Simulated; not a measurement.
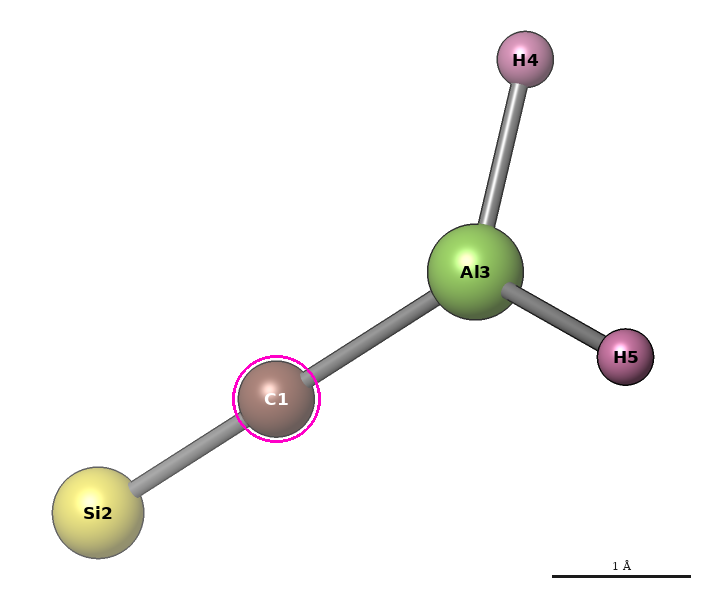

Orthographic view. Depth is shown by fading: the farther an atom, the more it takes the colour of the background. Charge −1, singlet. The geometry was computed by an optimisation with PBE0-D4/def2-TZVPD. No frequency run is at hand to confirm it as a minimum.

Question: Name the neighbours of the circled atom.

Answer: The circled atom is C1; it is bonded to Si2, Al3.

Question: Which atom is farthest from the viewer?

Answer: Si2, 1.1 Å behind the mean position.

Question: Which atom is nearest the viewer?

Answer: H5, 1.3 Å in front of the mean position.

Cost: the PBE0-D4/def2-TZVPD run behind this (5 atoms in its input) took 11 s of wall time on 2 threads of Arm Neoverse V1. The host was shared with other jobs. The program was a development build.
